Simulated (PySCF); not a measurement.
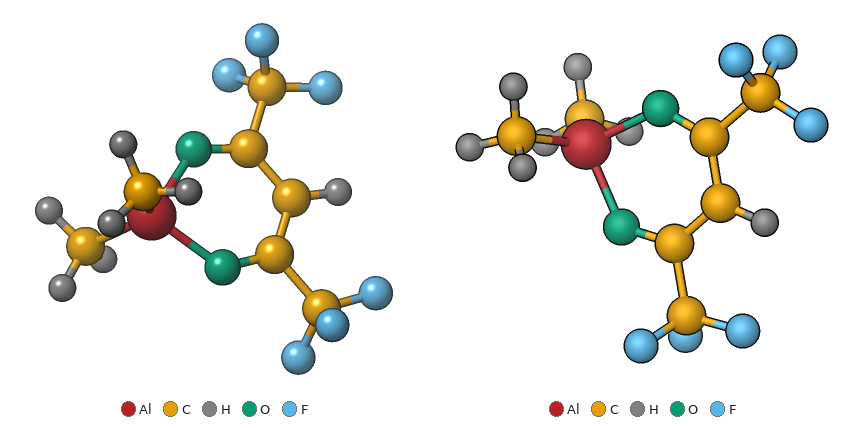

The same structure drawn twice, from different directions.

The computed structure is the end point of a PBE0-D3(BJ)/def2-SVP optimisation. No frequency run is at hand to confirm it as a minimum.

Describe the molecule.

The molecule is C₇H₇AlF₆O₂. Coordination, clear cases only: 4 C tetrahedral; 2 O bent; 3 C trigonal planar.

The parts below concern this one geometry. Atoms keep their numbers from picture to picture.

**Geometry**

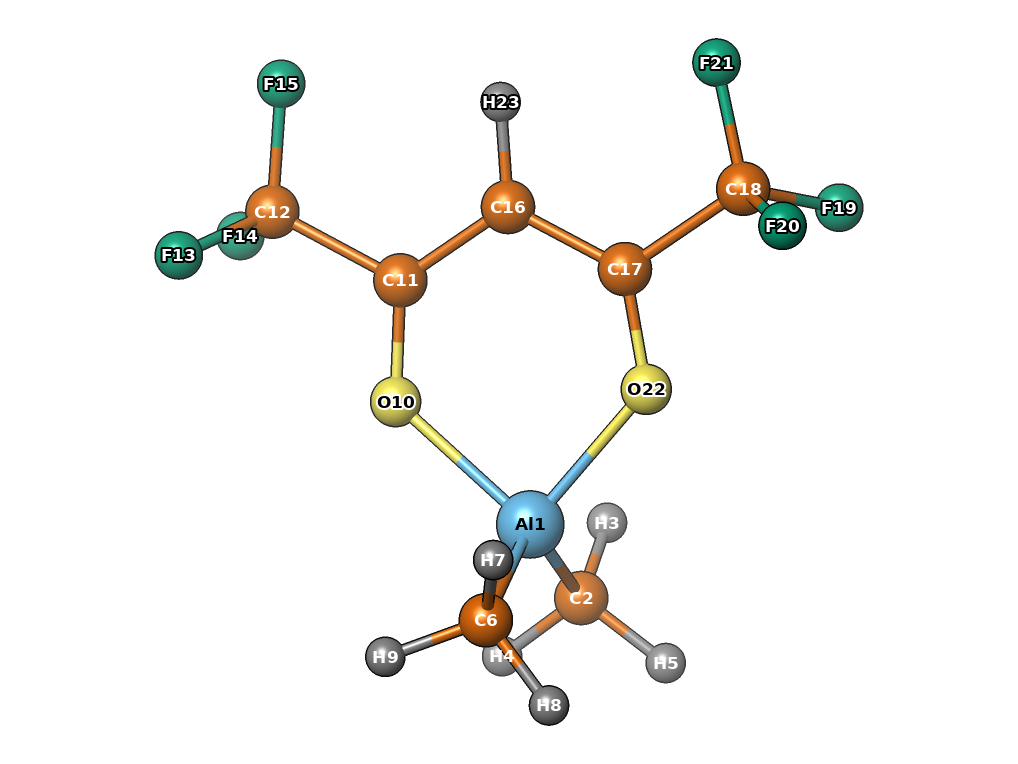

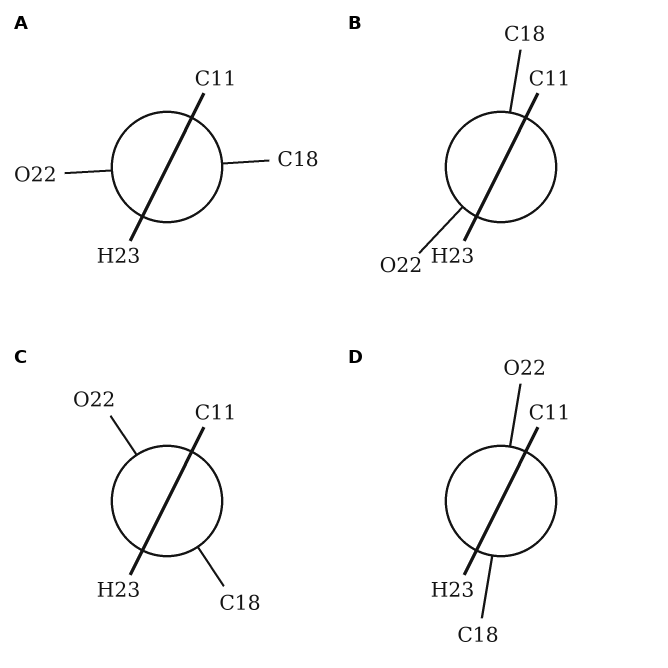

Atoms fade into the background with distance from the viewer. Bonds that would overlap in a projection are set slightly apart. No frequency run is at hand to confirm it as a minimum.

Which Newman projection shows the view along C16–C17, with C16 in front?

Answer. D. The torsion angle C11–C16–C17–O22 is 0°, synperiplanar (eclipsed).

**Dipole moment**

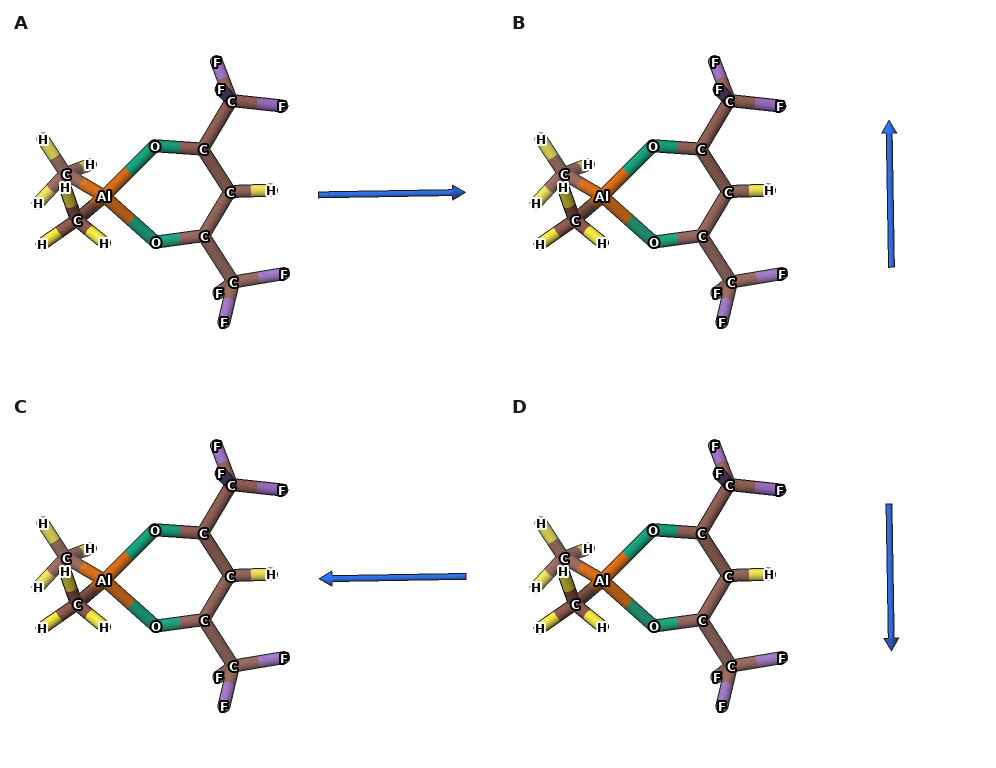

The same molecule four times, each with an arrow. No frequency run is at hand to confirm it as a minimum. Properties computed with B3LYP/pcSseg-1 (pcSseg-2 on Al), gas phase (PySCF 2.14.0).

Which arrow points along the dipole moment, from the negative to the positive end?

Answer. A. The dipole moment is 1.27 D.

**NMR shielding**

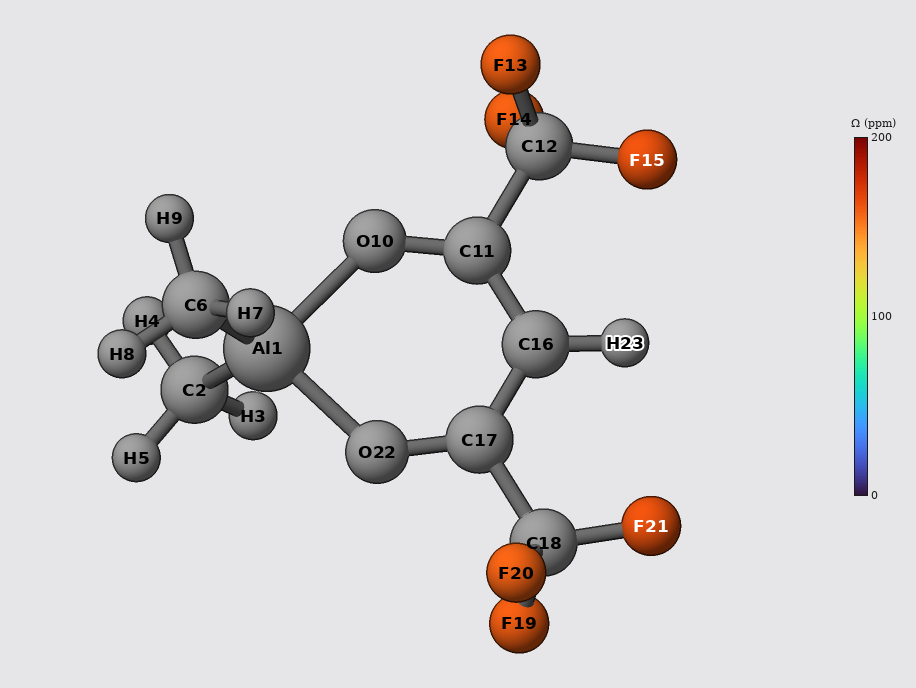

The F atoms are coloured by the span of their shielding tensor. No frequency run is at hand to confirm it as a minimum. Properties computed with GIAO B3LYP/pcSseg-1 (pcSseg-2 on Al) NMR shielding, non-relativistic, gas phase (PySCF 2.14.0). Principal shieldings σ11 ≤ σ22 ≤ σ33, span Ω = σ33 − σ11, skew κ = 3(σiso − σ22)/Ω.

Give the shielding tensors of the F atoms.

```csv
atom,σ11,σ22,σ33,σiso,Ω,κ
F13,184.8,253.7,342.7,260.4,158.0,0.13
F14,184.2,253.0,342.3,259.8,158.1,0.13
F15,194.8,264.6,357.1,272.2,162.3,0.14
F19,183.8,253.2,342.6,259.9,158.8,0.13
F20,184.7,254.5,342.4,260.5,157.8,0.11
F21,194.8,265.0,357.1,272.3,162.3,0.13
```

Shieldings and span in ppm.

**Quadrupole coupling**

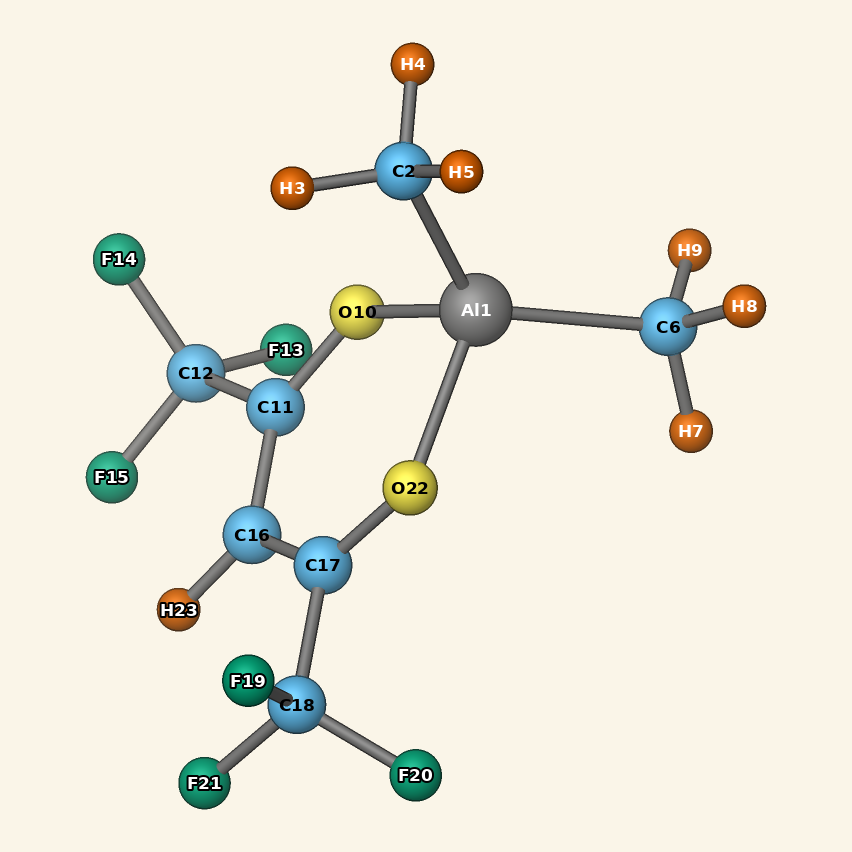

No frequency run is at hand to confirm it as a minimum. Electric field gradients from the ground-state density, PBE0/pcSseg-1 (pcSseg-2 on Al) (PySCF 2.14.0), non-relativistic apart from any core potentials.

Give the largest field-gradient component, the quadrupole coupling constant and the asymmetry for 27Al at Al1 (Q = 146.6 mb), 17O at O10 (Q = −25.6 mb), 17O at O22 (Q = −25.6 mb), 2H at H3 (Q = 2.86 mb), 2H at H4 (Q = 2.86 mb), 2H at H5 (Q = 2.86 mb), 2H at H7 (Q = 2.86 mb).

| atom | V_zz (a.u.) | e²qQ/h (MHz) | η |
| --- | --- | --- | --- |
| Al1 | −0.946 | −32.6 | 0.73 |
| O10 | −1.377 | 8.29 | 0.66 |
| O22 | −1.369 | 8.24 | 0.71 |
| H3 | 0.301 | 0.202 | 0.04 |
| H4 | 0.299 | 0.201 | 0.04 |
| H5 | 0.300 | 0.202 | 0.04 |
| H7 | 0.301 | 0.202 | 0.04 |

**Polarisability**

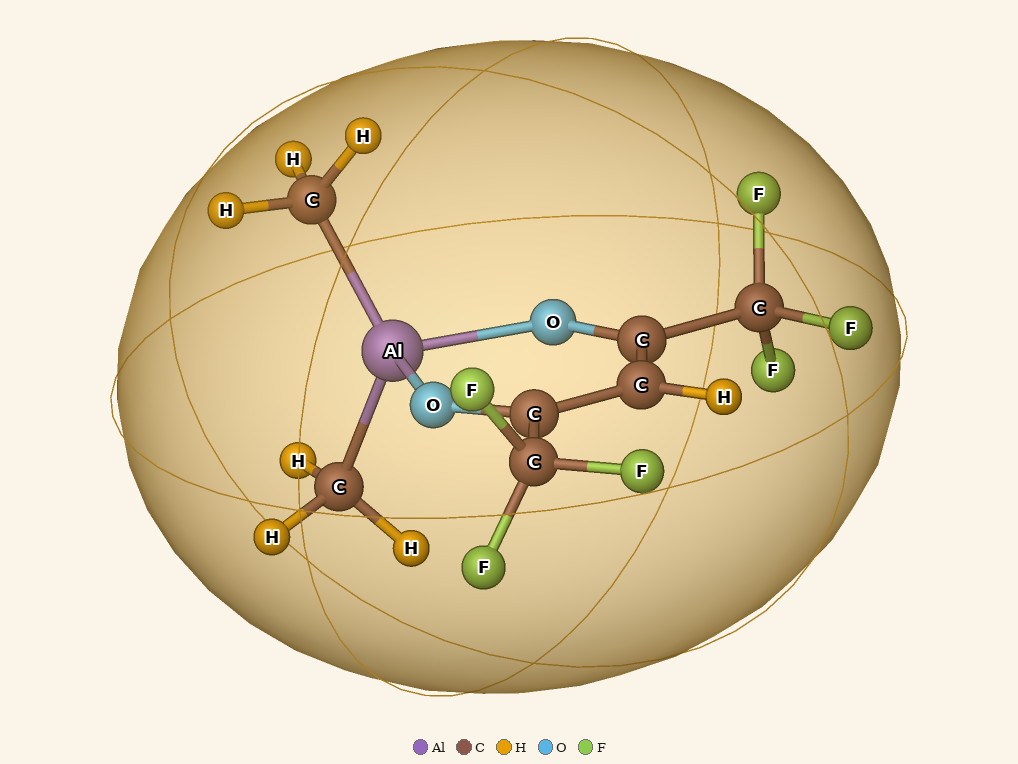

The ellipsoid shows the static dipole polarisability: its half-axes are proportional to the principal values. No frequency run is at hand to confirm it as a minimum. Method: CAM-B3LYP/def2-SVPD (PySCF 2.14.0).

How large and how anisotropic is the polarisability?

Answer. Principal values 100.9, 125.0, 130.7 bohr³; mean 118.8 bohr³ (17.61 Å³); anisotropy 27.3 bohr³, so the longest axis is 1.29 times the shortest.

Wall times with 23 atoms in the input: B3LYP/pcSseg-1 Al:pcSseg-2 NMR shielding, 46 s; PBE0/pcSseg-1 Al:pcSseg-2 NMR shielding, 63 s; TDDFT CAM-B3LYP/def2-SVPD, 2.5 min. They ran on 2 threads of AMD EPYC 9R45. The times give a sense of scale, and aren't a controlled comparison. The hosts were shared with other jobs, which can slow a run.
